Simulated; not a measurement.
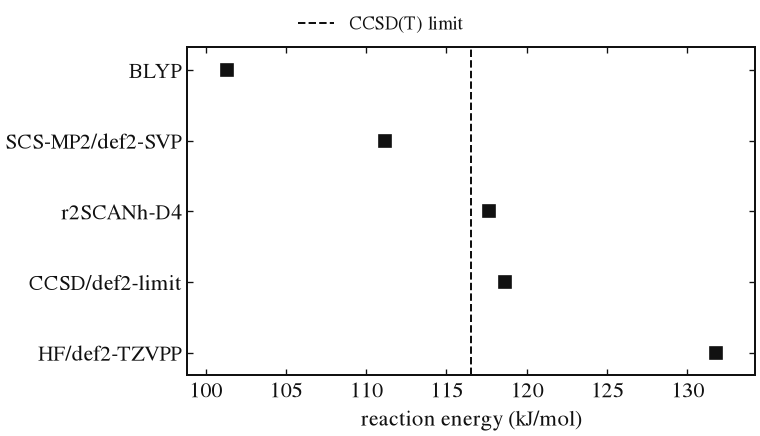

Electronic reaction energy of C₂H₇BrInN (C[N](C)[InH][Br]) + H₂O (O) → C₂H₈InNO (C[N](C)[InH][OH]) + HBr (Br) (SMILES in brackets) at several levels (functionals in def2-TZVPP unless a basis is named), isolated molecules at PBE0-D4 triple-zeta geometries, minima by their frequencies, no zero-point or thermal terms. The line is frozen-core CCSD(T) at the basis limit (MP2 extrapolated from triple and quadruple zeta, plus CCSD(T) less MP2 in a smaller set). No dispersion term is added to BLYP. The distance of SCS-MP2/def2-SVP to the limit includes basis error. Core potentials past Kr.

> What do zero-point energy and temperature add?

Zero-point change −8.7 kJ/mol; at 298.15 K and 1 bar the CCSD(T) limit plus thermal terms gives an enthalpy of reaction of 106.9 and a free energy of 108.1 kJ/mol (harmonic PBE0-D4 modes, ideal gas).

> What range do the values span, the line included?

From 101.3 kJ/mol (BLYP) to 131.8 kJ/mol (HF/def2-TZVPP).

Caveats: no scalar relativity up to krypton; outer-core shells are correlated without core-valence functions, which makes the correlated values less sure; spin-orbit coupling is left out, and with In it can shift these values; one conformer of each flexible molecule.
